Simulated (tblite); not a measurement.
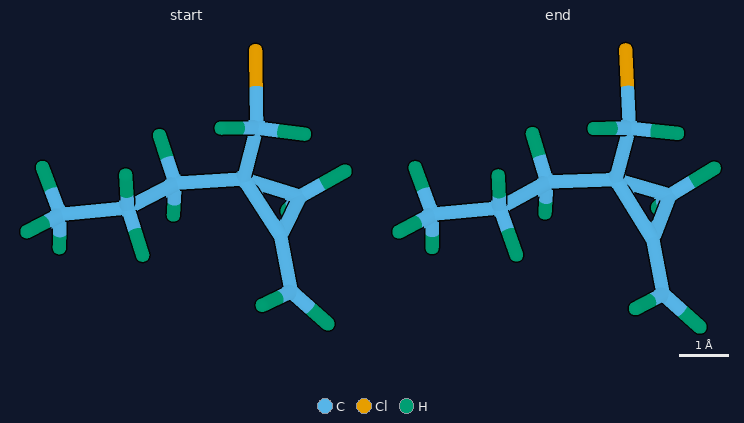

The structure of C8H13Cl before (left) and after (right) a relaxation, at one scale.

A stick model, seen face on.

Level of theory: GFN2-xTB geometry optimisation, gas phase in tblite. 

Summarise the run.

Over 44 geometry steps the energy falls by 6.45 kcal/mol. The atom that moves furthest after the best rigid fit is a C atom (0.092 Å). By element the largest moves are C 0.092 Å, H 0.087 Å, Cl 0.046 Å. Some distances before and after: C–C 1.389 → 1.463 Å, C–C 1.584 → 1.525 Å, C–C 1.419 → 1.474 Å, C–C 1.330 → 1.307 Å. Bond angles that change, for instance: C–C–C 68.7° → 62.6°, C–C–C 54.7° → 58.4°, C–C–C 145.3° → 148.7°. Cost: 0.36 s on 1 thread of Arm Neoverse V1, on a shared host.
